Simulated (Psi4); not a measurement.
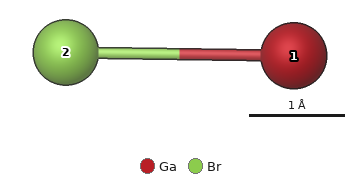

Fig. 1: The structure as given in the input (ball-and-stick view, seen at a tilt; atoms are numbered from 1 in the order of the input). Sticks mark near contacts.

# Run report: GaBr, property calculation

The run: property calculation of GaBr, SMILES [Ga][Br]. Method and program: HF/def2-TZVPPD, RHF (Psi4 1.11).

The geometry comes from this level: GFN2-xTB.

### Input (brga.py)
```python
import psi4

psi4.set_memory(1600000000)
psi4.set_num_threads(1)
psi4.set_output_file('run.log', False)

molecule = psi4.geometry("""
Ga
Br 1 2.40195
symmetry c1
no_reorient
no_com
""")

psi4.set_options({
    'basis': 'def2-TZVPPD',
    'reference': 'rhf',
    'scf_type': 'disk_df',
    'guess': 'huckel',
    'df_scf_guess': False,
    'maxiter': 50,
})

e, wfn = psi4.energy("hf", return_wfn=True)
psi4.oeprop(wfn, "MBIS_CHARGES", "NO_OCCUPATIONS", "QUADRUPOLE", title="HF")
print('E =', round(e, 9))
```

Machine: 1 thread of AMD EPYC (Zen 5), 176 GiB of memory available, shared host.

Run as:
```bash
python brga.py
```

### The program's output
```
h
    h
    h

    -----------------------------------------------------------------------

    Memory:     1.5 GiB
    Threads:    1
                ecpint, einsums, f̶o̶r̶t̶e̶, gauxc, gcp, g̶d̶m̶a̶, geometric, g̶p̶u̶_̶d̶f̶c̶c̶,
                i̶n̶t̶e̶g̶r̶a̶t̶o̶r̶x̶x̶, i̶p̶i̶, libefp, m̶d̶i̶, m̶p̶2̶d̶, m̶r̶c̶c̶, ooo,
                o̶p̶e̶n̶f̶e̶r̶m̶i̶o̶n̶p̶s̶i̶4̶, pcmsolver, p̶s̶i̶4̶f̶o̶c̶k̶c̶i̶, p̶s̶i̶x̶a̶s̶,
                p̶y̶e̶i̶n̶s̶u̶m̶s̶, r̶e̶s̶p̶, s̶i̶m̶i̶n̶t̶, s̶n̶s̶m̶p̶2̶,
                v̶2̶r̶d̶m̶_̶c̶a̶s̶s̶c̶f̶

   => Loading Basis Set <=

    Name: DEF2-TZVPPD
    Role: ORBITAL
    Keyword: BASIS

         ---------------------------------------------------------
                                   SCF
                              RHF Reference
                        1 Threads,   1525 MiB Core
         ---------------------------------------------------------

  ==> Geometry <==

    Molecular point group: c1
    Full point group: C_inf_v

    Geometry (in Angstrom), charge = 0, multiplicity = 1:

       Center              X                  Y                   Z               Mass
    ------------   -----------------  -----------------  -----------------  -----------------
         GA           0.000000000000     0.000000000000    -1.282148852719    68.925573500000
         BR           0.000000000000     0.000000000000     1.119801147281    78.918337600000

  Running in c1 symmetry.

  Rotational constants: A = ************  B =      0.07942  C =      0.07942 [cm^-1]
  Rotational constants: A = ************  B =   2380.86297  C =   2380.86297 [MHz]
  Nuclear repulsion =  239.037978965819462

  Charge       = 0
  Multiplicity = 1
  Electrons    = 66
  Nalpha       = 33
  Nbeta        = 33

  ==> Algorithm <==

  SCF Algorithm Type is DISK_DF.
  DIIS enabled.
  MOM disabled.
  Fractional occupation disabled.
  Guess Type is HUCKEL.
  Energy threshold   = 1.00e-06
  Density threshold  = 1.00e-06
  Integral threshold = 1.00e-12

  ==> Primary Basis <==

  Basis Set: DEF2-TZVPPD
    Blend: DEF2-TZVPPD
    Number of shells: 37
    Number of basis functions: 111
    Number of Cartesian functions: 127
    Spherical Harmonics?: true
    Max angular momentum: 3

   => Loading Basis Set <=

    Name: (DEF2-TZVPPD AUX)
    Role: JKFIT
    Keyword: DF_BASIS_SCF

  ==> Integral Setup <==

  ==> DiskDFJK: Density-Fitted J/K Matrices <==

    J tasked:                  Yes
    K tasked:                  Yes
    wK tasked:                  No
    Integrals threads:           1
    Memory [MiB]:             1144
    Algorithm:                Core
    Integral Cache:           NONE
    Schwarz Cutoff:          1E-12
    Fitting Condition:       1E-10

   => Auxiliary Basis Set <=

  Basis Set: (DEF2-TZVPPD AUX)
    Blend: DEF2-UNIVERSAL-JKFIT
    Number of shells: 120
    Number of basis functions: 532
    Number of Cartesian functions: 742
    Spherical Harmonics?: true
    Max angular momentum: 5

  Minimum eigenvalue in the overlap matrix is 1.3845858499E-03.
  Reciprocal condition number of the overlap matrix is 2.9601913400E-04.
    Using symmetric orthogonalization.

  ==> Pre-Iterations <==

   -------------------------------------------------------
    Irrep   Nso     Nmo     Nalpha   Nbeta   Ndocc  Nsocc
   -------------------------------------------------------
     A        111     111      33      33      33       0
   -------------------------------------------------------
    Total     111     111      33      33      33       0
   -------------------------------------------------------

  ==> Iterations <==

                           Total Energy        Delta E     RMS |[F,P]|

   @DF-RHF iter   1: -4494.92124697059171   -4.49492e+03   2.06116e-02 ADIIS/DIIS
   @DF-RHF iter   2: -4495.31898217940397   -3.97735e-01   1.50841e-02 ADIIS/DIIS
   @DF-RHF iter   3: -4495.72808789564988   -4.09106e-01   2.62676e-03 ADIIS/DIIS
   @DF-RHF iter   4: -4495.74062942108958   -1.25415e-02   4.29355e-04 ADIIS/DIIS
   @DF-RHF iter   5: -4495.74137542664448   -7.46006e-04   1.29176e-04 ADIIS/DIIS
   @DF-RHF iter   6: -4495.74148902328852   -1.13597e-04   2.39861e-05 DIIS
   @DF-RHF iter   7: -4495.74150419700345   -1.51737e-05   9.21551e-06 DIIS
   @DF-RHF iter   8: -4495.74150689617363   -2.69917e-06   1.81119e-06 DIIS
   @DF-RHF iter   9: -4495.74150697980258   -8.36289e-08   4.73454e-07 DIIS
  Energy and wave function converged.

  ==> Post-Iterations <==

    Orbital Energies [Eh]
    ---------------------

    Doubly Occupied:

       1A   -489.988128     2A   -378.848970     3A    -65.130663
       4A    -58.485132     5A    -58.484900     6A    -58.484900
       7A    -48.199537     8A    -42.525722     9A    -42.525722
      10A    -42.524704    11A     -9.803459    12A     -7.412298
      13A     -7.410528    14A     -7.410528    15A     -6.425937
      16A     -4.515226    17A     -4.515226    18A     -4.511798
      19A     -3.153466    20A     -3.152555    21A     -3.152555
      22A     -3.150551    23A     -3.150551    24A     -1.227006
      25A     -1.227006    26A     -1.224608    27A     -1.222802
      28A     -1.222802    29A     -0.970038    30A     -0.516288
      31A     -0.404583    32A     -0.404583    33A     -0.345035

    Virtual:

      34A      0.023561    35A      0.023561    36A      0.056143
      37A      0.068302    38A      0.088198    39A      0.088198
      40A      0.093413    41A      0.116395    42A      0.116395
      43A      0.143496    44A      0.143496    45A      0.188514
      46A      0.213789    47A      0.249675    48A      0.249675
      49A      0.262280    50A      0.282923    51A      0.282923
      52A      0.369404    53A      0.369404    54A      0.396553
      55A      0.409584    56A      0.409584    57A      0.422199
      58A      0.422199    59A      0.464740    60A      0.541137
      61A      0.541137    62A      0.547629    63A      0.639619
      64A      0.639619    65A      0.656228    66A      0.662816
      67A      0.662816    68A      0.789802    69A      1.045743
      70A      1.045743    71A      1.074962    72A      1.074962
      73A      1.085143    74A      1.085143    75A      1.099874
      76A      1.109022    77A      1.109022    78A      1.216441
      79A      1.243819    80A      1.243819    81A      1.346131
      82A      1.795152    83A      1.795152    84A      1.800833
      85A      1.800833    86A      1.840210    87A      1.840210
      88A      1.871319    89A      1.872985    90A      1.872985
      91A      2.005085    92A      2.005085    93A      2.086416
      94A      2.096228    95A      2.096228    96A      2.377500
      97A      2.625465    98A      2.625465    99A      2.705801
     100A      2.705801   101A      2.731432   102A      3.683170
     103A      3.683170   104A      4.110651   105A      4.612536
     106A      4.612536   107A      4.633413   108A      4.633413
     109A      4.650431   110A      5.091346   111A      8.084327

    Final Occupation by Irrep:
              A
    DOCC [    33 ]
    NA   [    33 ]
    NB   [    33 ]

  @DF-RHF Final Energy: -4495.74150697980258

   => Energetics <=

    Nuclear Repulsion Energy =            239.0379789658194625
    One-Electron Energy =               -6746.1032762447784989
    Two-Electron Energy =                2011.3237902991570536
    Total Energy =                      -4495.7415069798025797

Computation Completed

Properties will be evaluated at   0.000000,   0.000000,   0.000000 [a0]

Properties computed using the SCF density matrix

 Multipole Moments:

 ------------------------------------------------------------------------------------
     Multipole            Electronic (a.u.)      Nuclear  (a.u.)        Total (a.u.)
 ------------------------------------------------------------------------------------

 L = 1.  Multiply by 2.5417464519 to convert [e a0] to [Debye]
 Dipole X            :         -0.0000000            0.0000000           -0.0000000
 Dipole Y            :         -0.0000000            0.0000000           -0.0000000
 Dipole Z            :         -0.0586767           -1.0461038           -1.1047805
 Magnitude           :                                                    1.1047805

 ------------------------------------------------------------------------------------

	total time  =          1 seconds =       0.02 minutes

Properties will be evaluated at   0.000000,   0.000000,   0.000000 [a0]

Properties computed using the HF density matrix

 Multipole Moments:

 ------------------------------------------------------------------------------------
     Multipole            Electronic (a.u.)      Nuclear  (a.u.)        Total (a.u.)
 ------------------------------------------------------------------------------------

 L = 1.  Multiply by 2.5417464519 to convert [e a0] to [Debye]
 Dipole X            :         -0.0000000            0.0000000           -0.0000000
 Dipole Y            :         -0.0000000            0.0000000           -0.0000000
 Dipole Z            :         -0.0586767           -1.0461038           -1.1047805
 Magnitude           :                                                    1.1047805

 L = 2.  Multiply by 1.3450342976 to convert [e a0^2] to [Debye ang]
 Quadrupole XX       :        -25.2556790            0.0000000          -25.2556790
 Quadrupole XY       :         -0.0000000            0.0000000           -0.0000000
 Quadrupole XZ       :          0.0000000            0.0000000            0.0000000
 Quadrupole YY       :        -25.2556790            0.0000000          -25.2556790
 Quadrupole YZ       :          0.0000000            0.0000000            0.0000000
 Quadrupole ZZ       :       -366.5008757          338.7136686          -27.7872071
 Traceless XX        :        113.7483989         -112.9045562            0.8438427
 Traceless YY        :        113.7483989         -112.9045562            0.8438427
 Traceless ZZ        :       -227.4967978          225.8091124           -1.6876854

 ------------------------------------------------------------------------------------
  ==> Computing MBIS Charges <==

  Electron Count from Grid (Expected Number): 66.00000 (66.00000)
  Difference:  0.00000

  MBIS Charges: (a.u.)
   Center  Symbol  Z      Pop.       Charge
      1      GA   31   30.529069    0.470931
      2      BR   35   35.470933   -0.470933

  MBIS Dipoles: [e a0]
   Center  Symbol  Z        X           Y           Z
      1      GA   31   -0.000000   -0.000000    0.653188
      2      BR   35    0.000000    0.000000    0.379609

  MBIS Quadrupoles: [e a0^2]
   Center  Symbol  Z      XX        XY        XZ        YY        YZ        ZZ
      1      GA   31   -10.3541   -0.0000    0.0000   -10.3541    0.0000   -12.1814
      2      BR   35   -14.9016   -0.0000    0.0000   -14.9016    0.0000   -14.7030

  MBIS Octupoles: [e a0^3]
   Center  Symbol  Z      XXX       XXY       XXZ       XYY       XYZ       XZZ       YYY       YYZ       YZZ       ZZZ
      1      GA   31   -0.0000   -0.0000    1.5578   -0.0000   -0.0000   -0.0000   -0.0000    1.5578   -0.0000    3.1574
      2      BR   35    0.0000    0.0000    0.5239    0.0000   -0.0000    0.0000    0.0000    0.5239    0.0000    2.5405

  MBIS Radial Moments:
   Center  Symbol  Z      [a0^2]      [a0^3]      [a0^4]
      1      GA   31   32.889540   85.697427   309.832774
      2      BR   35   44.506160   110.020760   344.467150

  MBIS Valence Widths: [a0]
   Center  Symbol  Z     Width
      1      GA   31    0.713847
      2      BR   35    0.578946

  MBIS Valence Charges: (a.u.)
   Center  Symbol  Z     Charge
      1      GA   31   -3.636304
      2      BR   35   -9.797245
  Natural Orbital Occupations:

  Total Occupations:
  HONO-2 :   31  A    2.000
  HONO-1 :   32  A    2.000
  HONO-0 :   33  A    2.000
  LUNO+0 :   34  A    0.000
  LUNO+1 :   35  A    0.000
  LUNO+2 :   36  A    0.000
  LUNO+3 :   37  A    0.000
```

### Standard output
```
E = -4495.74150698
```

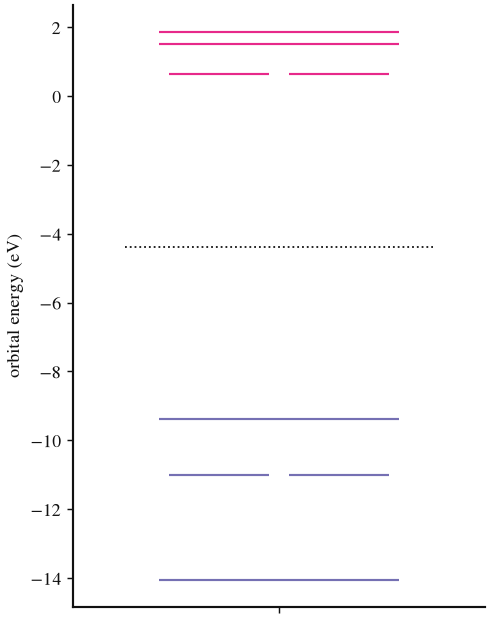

Fig. 2: Orbital energies near the frontier; the dotted line parts filled from empty levels, and levels within 0.02 eV of each other stand side by side. Highest filled −9.39 eV, lowest empty 0.64 eV, 10.03 eV apart.

### Key numbers

```csv
quantity,value
outcome,converged
total energy,−4495.741507 hartree
basis functions,111
HOMO,−9.39 eV
LUMO,0.64 eV
dipole moment,2.81 D
wall time,4.2 s
peak memory,0.26 GiB
```

### Notes

Settings noted for this run: guess set to huckel; df_scf_guess set to false.
